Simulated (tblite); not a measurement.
Saddle-point search, with input and output: C₄H₉PSi₂

The run: saddle-point search of C₄H₉PSi₂, SMILES C#C[Si@@H](C=C)P[SiH3]. Method and program: GFN2-xTB saddle search (eigenvector following) and harmonic vibrations, gas phase (tblite 0.8.0).

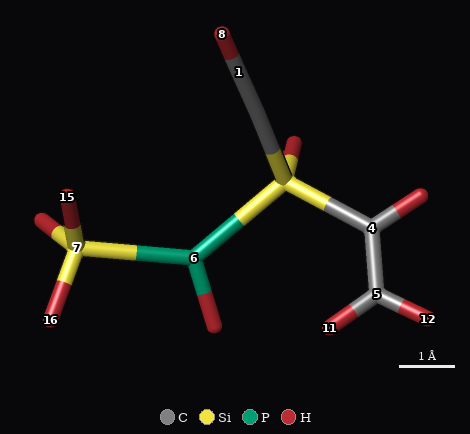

Fig. 1: The input geometry (stick view, seen at a tilt; atoms are numbered from 1 in the order of the input). Bond lengths as drawn: C–C 1.20 to 1.32 Å, C–H 1.05 to 1.08 Å, C–Si 1.85 to 1.89 Å, H–P 1.35 Å, H–Si 1.46 to 1.48 Å and P–Si 2.19 to 2.21 Å.

### Key numbers

| quantity | value |
| --- | --- |
| outcome | converged |
| total energy | −516.5796 eV |
| point group | C1 |
| hardware | 1 CPU thread, shared host |
| wall time | 6.2 s |
| peak memory | 0.2 GiB |

### Input
```
{"job": {"xc": "GFN2-xTB", "basis": "xTB", "kind": "saddle"}, "charge": 0, "multiplicity": 1}
C     -0.237656     3.046067    -0.519002
C     -0.341765     2.021036     0.100439
Si    -0.465643     0.416875     1.022063
C     -2.216417    -0.282251     0.917180
C     -2.589417    -1.298676     0.158759
P      1.010394    -0.914447     0.057426
Si     2.927486    -0.579984    -0.944546
H     -0.149104     3.947574    -1.054934
H     -0.092258     0.652245     2.429557
H     -2.955010     0.211508     1.537601
H     -1.885610    -1.811872    -0.479208
H     -3.604110    -1.666906     0.137536
H      0.656241    -2.218649     0.101308
H      4.014288    -0.477581     0.036992
H      2.789469     0.678830    -1.672828
H      3.139112    -1.723767    -1.828342
```

The first line tells a small driver script what to run in tblite; the rest is the geometry in Å.

Run as:
```bash
OMP_NUM_THREADS=1 python <driver script> task.json out
```

### Output
```
step      E/eV     max force
  0    -516.55820   0.1049
  1    -516.56206   0.0511
  2    -516.56473   0.0663
  3    -516.56725   0.1106
  4    -516.56952   0.1553
  5    -516.57147   0.1848
  6    -516.57488   0.1072
  7    -516.57673   0.1123
  8    -516.57773   0.1313
  9    -516.57667   0.1717
 10    -516.57727   0.1919
 11    -516.57953   0.0406
 12    -516.57961   0.0099
 13    -516.57962   0.0095
 14    -516.57963   0.0032
lowest wavenumbers (cm-1): -375.4 17.6 46.7 56.2 62.7 97.1
```

### Trajectory as extended XYZ (Å, eV, eV/Å), 12 frames, from step=0 to step=14
```
16
Properties=species:S:1:pos:R:3:forces:R:3 step=0 energy=-516.55820
C    -0.2377    3.0461   -0.5190    0.0040   0.0050   0.0010
C    -0.3418    2.0210    0.1004   -0.0040   0.0050   0.0110
Si   -0.4656    0.4169    1.0221    0.0390  -0.0140   0.0270
C    -2.2164   -0.2823    0.9172    0.0030   0.0060  -0.0160
C    -2.5894   -1.2987    0.1588   -0.0030   0.0010   0.0050
P     1.0104   -0.9144    0.0574   -0.0360   0.0100  -0.0980
Si    2.9275   -0.5800   -0.9445    0.0080   0.0000   0.0110
H    -0.1491    3.9476   -1.0549   -0.0040   0.0030  -0.0070
H    -0.0923    0.6522    2.4296   -0.0100   0.0110   0.0130
H    -2.9550    0.2115    1.5376   -0.0040  -0.0150   0.0010
H    -1.8856   -1.8119   -0.4792    0.0140   0.0050   0.0140
H    -3.6041   -1.6669    0.1375   -0.0070  -0.0080  -0.0180
H     0.6562   -2.2186    0.1013    0.0150   0.0060   0.0450
H     4.0143   -0.4776    0.0370   -0.0020  -0.0130  -0.0140
H     2.7895    0.6788   -1.6728   -0.0010   0.0030   0.0090
H     3.1391   -1.7238   -1.8283   -0.0120  -0.0050   0.0150
16
Properties=species:S:1:pos:R:3:forces:R:3 step=1 energy=-516.56206
C    -0.2481    3.0551   -0.5149    0.0020  -0.0010   0.0030
C    -0.3482    2.0352    0.1139   -0.0010   0.0070   0.0030
Si   -0.4712    0.4357    1.0436    0.0140  -0.0120   0.0130
C    -2.2132   -0.2836    0.9081   -0.0060  -0.0090  -0.0170
C    -2.5581   -1.2989    0.1344    0.0020   0.0100   0.0090
P     1.0252   -0.8955    0.1090    0.0030  -0.0010  -0.0510
Si    2.9131   -0.5973   -0.9603    0.0100  -0.0170   0.0140
H    -0.1637    3.9522   -1.0591   -0.0020   0.0000  -0.0020
H    -0.1249    0.6809    2.4567   -0.0070   0.0050   0.0020
H    -2.9695    0.1935    1.5206    0.0040  -0.0120  -0.0070
H    -1.8331   -1.7960   -0.4933    0.0000   0.0080   0.0150
H    -3.5669   -1.6824    0.0887    0.0100   0.0010  -0.0090
H     0.6768   -2.1999    0.1974    0.0120   0.0170   0.0250
H     4.0414   -0.5535   -0.0187   -0.0330  -0.0100  -0.0350
H     2.7795    0.6835   -1.6502    0.0020  -0.0100   0.0110
H     3.0610   -1.7289   -1.8758   -0.0110   0.0230   0.0260
16
Properties=species:S:1:pos:R:3:forces:R:3 step=2 energy=-516.56473
C    -0.2506    3.0672   -0.4951    0.0020   0.0020   0.0000
C    -0.3480    2.0463    0.1323   -0.0010   0.0010   0.0040
Si   -0.4759    0.4472    1.0616   -0.0010  -0.0180   0.0080
C    -2.2118   -0.2836    0.8951   -0.0130  -0.0230  -0.0240
C    -2.5339   -1.2976    0.1091    0.0060   0.0200   0.0160
P     1.0375   -0.8812    0.1493    0.0270  -0.0370  -0.0350
Si    2.8970   -0.6126   -0.9803   -0.0220  -0.0330   0.0360
H    -0.1679    3.9648   -1.0387    0.0000   0.0010  -0.0020
H    -0.1550    0.6939    2.4809   -0.0060   0.0000  -0.0080
H    -2.9831    0.1831    1.4974    0.0120  -0.0140  -0.0150
H    -1.7918   -1.7841   -0.5075   -0.0130   0.0130   0.0200
H    -3.5384   -1.6903    0.0415    0.0270   0.0080  -0.0040
H     0.7055   -2.1877    0.2924    0.0220   0.0620   0.0080
H     4.0513   -0.5637   -0.0720   -0.0260  -0.0100  -0.0240
H     2.7519    0.6573   -1.6847   -0.0040   0.0100   0.0010
H     3.0133   -1.7590   -1.8813   -0.0080   0.0160   0.0160
16
Properties=species:S:1:pos:R:3:forces:R:3 step=3 energy=-516.56725
C    -0.2477    3.0770   -0.4804    0.0020   0.0020  -0.0010
C    -0.3460    2.0553    0.1454   -0.0010  -0.0020   0.0050
Si   -0.4821    0.4568    1.0743   -0.0070  -0.0180   0.0060
C    -2.2124   -0.2817    0.8780   -0.0120  -0.0160  -0.0140
C    -2.5121   -1.3027    0.0924    0.0070   0.0130   0.0090
P     1.0486   -0.8672    0.1836    0.0250  -0.0810  -0.0160
Si    2.8797   -0.6237   -0.9970   -0.0090  -0.0350   0.0330
H    -0.1637    3.9750   -1.0230    0.0010   0.0010  -0.0010
H    -0.1857    0.7039    2.4991   -0.0050  -0.0020  -0.0120
H    -2.9988    0.1848    1.4609    0.0170  -0.0140  -0.0170
H    -1.7531   -1.7891   -0.5042   -0.0200   0.0150   0.0220
H    -3.5126   -1.7015    0.0052    0.0270   0.0080  -0.0030
H     0.7408   -2.1746    0.3850    0.0310   0.1060  -0.0050
H     4.0623   -0.5951   -0.1221   -0.0510  -0.0080  -0.0400
H     2.7244    0.6514   -1.6909    0.0010  -0.0040   0.0080
H     2.9586   -1.7686   -1.9063   -0.0060   0.0330   0.0260
16
Properties=species:S:1:pos:R:3:forces:R:3 step=5 energy=-516.57147
C    -0.2290    3.0959   -0.4512    0.0010  -0.0010   0.0010
C    -0.3402    2.0732    0.1707   -0.0010   0.0020   0.0000
Si   -0.4985    0.4749    1.0954   -0.0090  -0.0120   0.0020
C    -2.2157   -0.2783    0.8400   -0.0110  -0.0180  -0.0110
C    -2.4691   -1.3220    0.0678    0.0060   0.0200   0.0130
P     1.0612   -0.8360    0.2357   -0.0040  -0.1740   0.0100
Si    2.8389   -0.6414   -1.0285    0.0340  -0.0410   0.0160
H    -0.1332    3.9944   -0.9912    0.0010  -0.0010   0.0010
H    -0.2482    0.7173    2.5297   -0.0010  -0.0040  -0.0120
H    -3.0317    0.1950    1.3744    0.0120  -0.0130  -0.0150
H    -1.6779   -1.8144   -0.4799   -0.0140   0.0140   0.0190
H    -3.4599   -1.7340   -0.0566    0.0150   0.0070  -0.0010
H     0.8199   -2.1359    0.5645    0.0430   0.1780  -0.0250
H     4.0695   -0.6617   -0.2181   -0.0860  -0.0020  -0.0540
H     2.6684    0.6477   -1.6924    0.0140  -0.0140   0.0100
H     2.8454   -1.7747   -1.9603    0.0000   0.0590   0.0450
16
Properties=species:S:1:pos:R:3:forces:R:3 step=6 energy=-516.57488
C    -0.2073    3.0951   -0.4438    0.0000  -0.0050   0.0030
C    -0.3311    2.0725    0.1760    0.0000   0.0060  -0.0020
Si   -0.5066    0.4750    1.0987   -0.0060  -0.0060   0.0010
C    -2.2219   -0.2731    0.8163   -0.0210  -0.0180  -0.0110
C    -2.4581   -1.3388    0.0689    0.0180   0.0190   0.0100
P     1.0686   -0.8314    0.2603   -0.0050  -0.0990   0.0070
Si    2.8159   -0.6376   -1.0433    0.0140  -0.0180   0.0050
H    -0.1006    3.9934   -0.9821    0.0000  -0.0020   0.0020
H    -0.2750    0.7123    2.5364   -0.0010  -0.0020  -0.0060
H    -3.0509    0.2216    1.3111    0.0280  -0.0220  -0.0230
H    -1.6523   -1.8519   -0.4384   -0.0300   0.0240   0.0250
H    -3.4470   -1.7489   -0.0740    0.0120   0.0030  -0.0020
H     0.8700   -2.1181    0.6492    0.0250   0.1030  -0.0160
H     4.0589   -0.6990   -0.2602   -0.0430  -0.0010  -0.0280
H     2.6460    0.6708   -1.6676    0.0090  -0.0160   0.0080
H     2.7912   -1.7419   -2.0075   -0.0010   0.0350   0.0260
16
Properties=species:S:1:pos:R:3:forces:R:3 step=7 energy=-516.57673
C    -0.1947    3.0946   -0.4406   -0.0010  -0.0050   0.0030
C    -0.3270    2.0733    0.1796    0.0000   0.0070  -0.0030
Si   -0.5136    0.4783    1.1039   -0.0030  -0.0060   0.0010
C    -2.2243   -0.2725    0.7997   -0.0110  -0.0090  -0.0050
C    -2.4455   -1.3480    0.0622    0.0100   0.0090   0.0040
P     1.0764   -0.8238    0.2863   -0.0030  -0.1020   0.0170
Si    2.7957   -0.6389   -1.0547    0.0140  -0.0150  -0.0020
H    -0.0804    3.9917   -0.9793    0.0000  -0.0020   0.0020
H    -0.2993    0.7151    2.5441    0.0000  -0.0010  -0.0050
H    -3.0626    0.2276    1.2717    0.0170  -0.0120  -0.0140
H    -1.6293   -1.8661   -0.4219   -0.0200   0.0140   0.0150
H    -3.4309   -1.7611   -0.0949    0.0100   0.0030  -0.0010
H     0.9177   -2.0972    0.7345    0.0210   0.1070  -0.0270
H     4.0521   -0.7466   -0.2993   -0.0440   0.0010  -0.0280
H     2.6319    0.6882   -1.6406    0.0100  -0.0260   0.0100
H     2.7340   -1.7146   -2.0508    0.0000   0.0400   0.0320
16
Properties=species:S:1:pos:R:3:forces:R:3 step=8 energy=-516.57773
C    -0.1768    3.1041   -0.4206   -0.0010  -0.0090   0.0060
C    -0.3203    2.0800    0.1925    0.0000   0.0120  -0.0050
Si   -0.5222    0.4816    1.1075   -0.0130   0.0000   0.0030
C    -2.2287   -0.2660    0.7694   -0.0610  -0.0500  -0.0270
C    -2.4289   -1.3688    0.0639    0.0580   0.0510   0.0270
P     1.0809   -0.8136    0.3050   -0.0100  -0.0940   0.0180
Si    2.7716   -0.6413   -1.0722   -0.0040  -0.0160   0.0180
H    -0.0528    4.0036   -0.9533   -0.0010  -0.0040   0.0030
H    -0.3287    0.7080    2.5521    0.0010  -0.0020  -0.0070
H    -3.0821    0.2588    1.1921    0.0890  -0.0700  -0.0550
H    -1.5966   -1.9108   -0.3710   -0.0930   0.0730   0.0570
H    -3.4111   -1.7815   -0.1146    0.0210   0.0000  -0.0030
H     0.9686   -2.0677    0.8154    0.0180   0.0920  -0.0270
H     4.0381   -0.7770   -0.3446   -0.0020  -0.0020  -0.0010
H     2.6122    0.6907   -1.6414    0.0000   0.0180  -0.0060
H     2.6768   -1.7002   -2.0803   -0.0020  -0.0010  -0.0020
16
Properties=species:S:1:pos:R:3:forces:R:3 step=10 energy=-516.57727
C    -0.1684    3.0966   -0.4208    0.0010   0.0140  -0.0060
C    -0.3217    2.0855    0.2106   -0.0050  -0.0120   0.0110
Si   -0.5321    0.4962    1.1391   -0.0380   0.0100  -0.0070
C    -2.2221   -0.2704    0.7540   -0.0920  -0.0240  -0.0210
C    -2.3764   -1.3710    0.0337    0.0480   0.0030   0.0070
P     1.0759   -0.7978    0.3465   -0.0270  -0.1310   0.0050
Si    2.7185   -0.6540   -1.0885    0.0180  -0.0150   0.0060
H    -0.0361    3.9856   -0.9685   -0.0010   0.0060   0.0010
H    -0.3620    0.7264    2.5843    0.0030  -0.0040   0.0030
H    -3.1012    0.2386    1.1452    0.1380  -0.0760  -0.0560
H    -1.5129   -1.8939   -0.3680   -0.1610   0.0840   0.0620
H    -3.3442   -1.8008   -0.1880    0.0810   0.0210   0.0140
H     1.0515   -2.0023    0.9755    0.0270   0.0950  -0.0280
H     3.9971   -0.8979   -0.4145   -0.0030   0.0030  -0.0030
H     2.6013    0.7096   -1.5900    0.0060   0.0100  -0.0080
H     2.5329   -1.6504   -2.1505    0.0050   0.0150   0.0210
16
Properties=species:S:1:pos:R:3:forces:R:3 step=11 energy=-516.57953
C    -0.1822    3.1219   -0.3961   -0.0040  -0.0290   0.0170
C    -0.3270    2.0936    0.2102    0.0050   0.0350  -0.0200
Si   -0.5315    0.4923    1.1194    0.0040  -0.0010  -0.0020
C    -2.2233   -0.2674    0.7363   -0.0010  -0.0130  -0.0090
C    -2.3943   -1.3753    0.0343   -0.0010   0.0100   0.0070
P     1.1022   -0.7908    0.3573    0.0000   0.0080  -0.0020
Si    2.7318   -0.6682   -1.0951    0.0020   0.0020  -0.0080
H    -0.0569    4.0246   -0.9234   -0.0020  -0.0100   0.0060
H    -0.3666    0.7108    2.5675    0.0000   0.0000  -0.0010
H    -3.0909    0.2526    1.1249    0.0010   0.0010  -0.0010
H    -1.5455   -1.9113   -0.3660   -0.0030  -0.0010   0.0010
H    -3.3657   -1.7978   -0.1746    0.0020   0.0020   0.0020
H     1.0768   -1.9907    0.9851    0.0000  -0.0030   0.0010
H     4.0146   -0.8744   -0.4159   -0.0080   0.0020  -0.0050
H     2.5999    0.6791   -1.6391    0.0020  -0.0140   0.0060
H     2.5584   -1.6990   -2.1249    0.0030   0.0100   0.0100
16
Properties=species:S:1:pos:R:3:forces:R:3 step=12 energy=-516.57961
C    -0.1833    3.1215   -0.3960    0.0000   0.0010   0.0000
C    -0.3270    2.0932    0.2097    0.0000  -0.0010  -0.0010
Si   -0.5306    0.4905    1.1163   -0.0010   0.0010   0.0000
C    -2.2241   -0.2659    0.7344   -0.0030  -0.0080  -0.0050
C    -2.3997   -1.3774    0.0393    0.0020   0.0070   0.0040
P     1.1036   -0.7907    0.3534    0.0000  -0.0010   0.0020
Si    2.7367   -0.6662   -1.0948    0.0010   0.0000   0.0010
H    -0.0590    4.0246   -0.9222    0.0000  -0.0010   0.0000
H    -0.3653    0.7072    2.5647    0.0000   0.0000   0.0000
H    -3.0898    0.2601    1.1193    0.0030  -0.0020  -0.0020
H    -1.5536   -1.9202   -0.3577   -0.0040   0.0020   0.0030
H    -3.3731   -1.7964   -0.1671    0.0020   0.0010   0.0010
H     1.0749   -1.9933    0.9762    0.0000   0.0000  -0.0010
H     4.0177   -0.8728   -0.4133    0.0000   0.0000   0.0000
H     2.6063    0.6811   -1.6367    0.0000   0.0020  -0.0010
H     2.5664   -1.6954   -2.1255    0.0000  -0.0010  -0.0010
16
Properties=species:S:1:pos:R:3:forces:R:3 step=14 energy=-516.57963
C    -0.1791    3.1206   -0.3955    0.0000   0.0000   0.0000
C    -0.3242    2.0913    0.2081    0.0000   0.0000   0.0000
Si   -0.5302    0.4883    1.1136    0.0000   0.0000   0.0000
C    -2.2253   -0.2643    0.7321    0.0000  -0.0010  -0.0010
C    -2.4040   -1.3806    0.0459    0.0000   0.0020   0.0010
P     1.1025   -0.7940    0.3496    0.0000   0.0000   0.0000
Si    2.7388   -0.6618   -1.0944   -0.0010   0.0000   0.0020
H    -0.0535    4.0244   -0.9204    0.0000   0.0000   0.0000
H    -0.3646    0.7044    2.5621    0.0000   0.0000   0.0000
H    -3.0898    0.2687    1.1099    0.0000   0.0000   0.0000
H    -1.5595   -1.9306   -0.3442    0.0000   0.0000   0.0000
H    -3.3787   -1.7968   -0.1597    0.0000   0.0000   0.0000
H     1.0691   -2.0005    0.9642    0.0000   0.0000   0.0000
H     4.0195   -0.8617   -0.4102    0.0020   0.0000   0.0010
H     2.6036    0.6849   -1.6366    0.0000   0.0030  -0.0010
H     2.5755   -1.6922   -2.1246   -0.0010  -0.0020  -0.0020
```

Hardware used: one thread of Arm Neoverse V1. The machine was shared with other jobs.
